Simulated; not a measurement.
# BH3: interaction energy of a dimer with the counterpoise correction in Python

How strongly do two molecules of BH3 bind, and how much of that is basis error? The task is the interaction energy of a dimer with the counterpoise correction, for BH3. SMILES: B.

All numbers are computed with the Python package of the program. Level of theory: PBE0/aug-cc-pVDZ.

### Step 1. Starting point

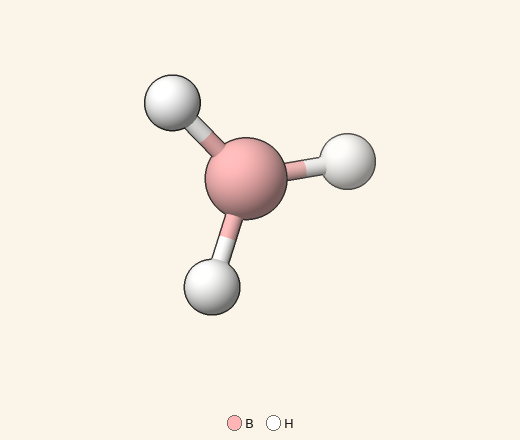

The structure that the script starts from, seen from a chosen angle (boron pink, hydrogen white).

The script holds or builds the structure itself.

### Step 2. Script

Input file dimer_bh3.py:

```python
"""Binding of a BH3 dimer at a trial geometry."""

import dft as az

FIRST = [
    ("B", (0.0253, -0.0356, 0.0159)),
    ("H", (0.9341, 0.4238, 0.5486)),
    ("H", (-0.3076, -1.1421, 0.0371)),
    ("H", (-0.6519, 0.754, -0.6015)),
]
SECOND = [
    ("B", (0.3862, -3.7316, 0.4317)),
    ("H", (0.0041, -4.7921, 0.2079)),
    ("H", (-0.1811, -2.8899, 0.9842)),
    ("H", (1.5171, -3.5126, 0.0623)),
]

def energy(atoms, ghosts=()):
    molecule = az.Crystal.molecule()
    for symbol, xyz in atoms:
        molecule = molecule.atom(symbol, xyz)
    calc = (
        molecule.calculation()
        .basis(gaussian="aug-cc-pVDZ")
        .functional("pbe0")
    )
    deck = calc.input()
    if ghosts:
        deck = deck.set(az.key.basis.gaussian.ghost_atoms, [{"symbol": s, "position_ang": list(xyz)} for s, xyz in ghosts])
    return az.Session.from_dict(deck).plan().execute().report["free_energy_ev"]


def main() -> None:
    # ghost atoms carry the functions of the partner
    both = energy(FIRST + SECOND)
    alone = energy(FIRST) + energy(SECOND)
    ghosted = energy(FIRST, SECOND) + energy(SECOND, FIRST)
    print(f"dimer {both:.6f} eV")
    print(f"interaction, uncorrected   {23.060548 * (both - alone):8.3f} kcal/mol")
    print(f"interaction, counterpoise  {23.060548 * (both - ghosted):8.3f} kcal/mol")
    print(f"basis-set superposition    {23.060548 * (alone - ghosted):8.3f} kcal/mol")


if __name__ == "__main__":
    main()
```

### Step 3. The run

Run with:

```console
> python dimer_bh3.py
```

The log of the run:

```text
dimer -1445.051313 eV
interaction, uncorrected      1.540 kcal/mol
interaction, counterpoise     1.786 kcal/mol
basis-set superposition       0.246 kcal/mol
```

Wall time 3.3 s (1 thread of INTEL XEON PLATINUM 8581C at 2.10GHz (Emerald Rapids), shared host); peak memory 0.21 GiB.

### Step 4. The runs side by side

From the records of these 5 runs:

```csv
run,system,ghost atoms,energy (eV),SCF cycles,CPU time (s)
1,B2H6,not set,-1445.0513,12,0.94
2,BH3,not set,-722.5591,10,0.21
3,BH3,not set,-722.5591,10,0.22
4,BH3,a list of 4,-722.5648,11,0.77
5,BH3,a list of 4,-722.5640,11,0.8
```

Totals carry meaning only in balanced differences at one level of theory.

### Step 5. Results

```
                        quantity           value
 interaction energy, uncorrected  1.540 kcal/mol
interaction energy, counterpoise  1.786 kcal/mol
                   runs compared               5
```

**Reading.** The pair is unbound at this geometry and level. Uncorrected it is 1.540 kcal/mol, with the counterpoise correction 1.786 kcal/mol; the difference, 0.25 kcal/mol, is the superposition error. The pose is repulsive. Caveats:
- The dimer is a generated trial pose of unrelaxed monomers, not a minimum, so the figure is no binding energy, and the basis set is small.
- This level lacks the dispersion part of the attraction (electrostatics and induction are there), which can decide the sign where the interaction is weak.
